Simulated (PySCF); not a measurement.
# Run report: C4H7N3Si, NMR shielding calculation

- system: C4H7N3Si
- method: GIAO wB97X/pcSseg-1 NMR shielding, non-relativistic, gas phase (PySCF 2.14.0)

Some settings of this run were made unusual or wrong on purpose. The geometry comes from this level: GFN2-xTB. Figures and captions count atoms from 1; the log counts them from 0 in places.

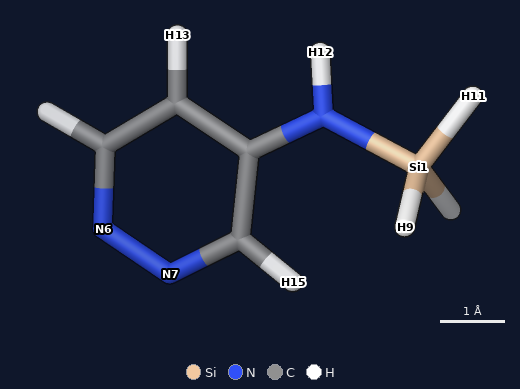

Figure 1. The structure (stick view, seen at a tilt; atoms are numbered from 1 in the order of the input). Bond lengths as drawn: C–C 1.39 to 1.41 Å, C–H 1.08 Å, C–N 1.31 to 1.36 Å, H–N 1.01 Å, H–Si 1.46 Å, N–N 1.30 Å and N–Si 1.74 Å.

**What the run reported**

```tsv
quantity	value
outcome	converged
total energy	−609.945729 hartree
HOMO	−8.96 eV
LUMO	1.10 eV
dipole moment	5.78 D
isotropic shielding, Si	410.2 ppm
isotropic shielding, N	−196.5 to 209.6 ppm
isotropic shielding, C	33.0 to 72.9 ppm
isotropic shielding, H	22.7 to 28.9 ppm
hardware	1 CPU thread, shared host
wall time	21 s
peak memory	0.86 GiB
```

Some settings of this run were drawn to be unusual or wrong. It converged; results that depend on the unusual settings are not reference values.

**Input file**
```
{"job": {"kind": "nmr", "xc": "wB97X", "basis": "pcSseg-1", "pop": false, "scf": {"aux": "def2-universal-jfit", "max_cycle": 57}}, "charge": 0, "multiplicity": 1}
Si    -2.557159    -0.054230     0.072354
N     -0.966875    -0.753865    -0.047428
C      0.236048    -0.161119     0.194009
C      1.446021    -0.844000     0.071178
C      2.608873    -0.137828     0.339247
N      2.620385     1.133047     0.699758
N      1.495338     1.777396     0.817638
C      0.348823     1.186931     0.584244
H     -2.787920     0.389697     1.446646
H     -2.669959     1.060898    -0.868071
H     -3.416251    -1.175657    -0.296797
H     -0.880604    -1.721377    -0.324355
H      1.471187    -1.885125    -0.220908
H      3.579724    -0.607520     0.262969
H     -0.532045     1.800740     0.708017
```

The first line tells a small driver script what to run in PySCF; the rest is the geometry in Å.

Run as:
```bash
OMP_NUM_THREADS=1 python <driver script> task.json out
```

**Output**
```
final grid: 127344 points
cycle   1  E = -609.8861038637  dE =  1.744e+00  |g| = 4.564e-01  |ddm| = 3.823e+00
cycle   2  E = -609.9181550716  dE = -3.205e-02  |g| = 3.596e-01  |ddm| = 9.769e-01
cycle   3  E = -609.9432016053  dE = -2.505e-02  |g| = 9.937e-02  |ddm| = 4.374e-01
cycle   4  E = -609.9454985270  dE = -2.297e-03  |g| = 2.964e-02  |ddm| = 1.086e-01
cycle   5  E = -609.9456958513  dE = -1.973e-04  |g| = 9.973e-03  |ddm| = 5.024e-02
cycle   6  E = -609.9457251751  dE = -2.932e-05  |g| = 2.915e-03  |ddm| = 1.401e-02
cycle   7  E = -609.9457283044  dE = -3.129e-06  |g| = 1.013e-03  |ddm| = 5.800e-03
cycle   8  E = -609.9457290201  dE = -7.157e-07  |g| = 4.912e-04  |ddm| = 3.017e-03
cycle   9  E = -609.9457291638  dE = -1.437e-07  |g| = 1.398e-04  |ddm| = 1.102e-03
cycle  10  E = -609.9457291916  dE = -2.778e-08  |g| = 7.516e-05  |ddm| = 4.674e-04
cycle  11  E = -609.9457291961  dE = -4.524e-09  |g| = 3.447e-05  |ddm| = 1.645e-04
cycle  12  E = -609.9457291973  dE = -1.158e-09  |g| = 1.252e-05  |ddm| = 1.026e-04
cycle  13  E = -609.9457291974  dE = -9.857e-11  |g| = 6.088e-06  |ddm| = 2.918e-05
converged SCF energy = -609.9457291974

GIAO shielding tensors (ppm)
atom      isotropic    diamagn.    paramagn.     s11        s22        s33       span
  0 Si     410.150     879.149    -468.999    373.723    400.808    455.920     82.197
  1 N      209.579     327.418    -117.839    175.041    196.742    256.953     81.912
  2 C       36.883     255.032    -218.150    -65.646     11.286    165.009    230.655
  3 C       72.894     257.433    -184.540    -25.995     76.877    167.799    193.794
  4 C       32.987     249.512    -216.525    -96.581     45.954    149.588    246.169
  5 N     -152.244     324.180    -476.423   -532.413   -182.820    258.502    790.915
  6 N     -196.545     322.837    -519.382   -629.750   -214.749    254.862    884.612
  7 C       46.727     251.939    -205.212    -71.289     64.829    146.640    217.929
  8 H       26.947      29.464      -2.517     23.914     24.894     32.033      8.119
  9 H       26.933      29.782      -2.849     23.895     24.873     32.030      8.135
 10 H       27.267      28.937      -1.670     23.523     26.088     32.189      8.666
 11 H       28.851      35.206      -6.355     19.902     29.396     37.254     17.352
 12 H       25.215      33.060      -7.845     21.854     23.663     30.128      8.274
 13 H       22.741      28.138      -5.396     20.051     20.170     28.003      7.951
 14 H       22.776      32.660      -9.884     19.387     19.449     29.492     10.105
```

Hardware used: one thread of AMD EPYC 7B13. The machine was shared with other jobs.
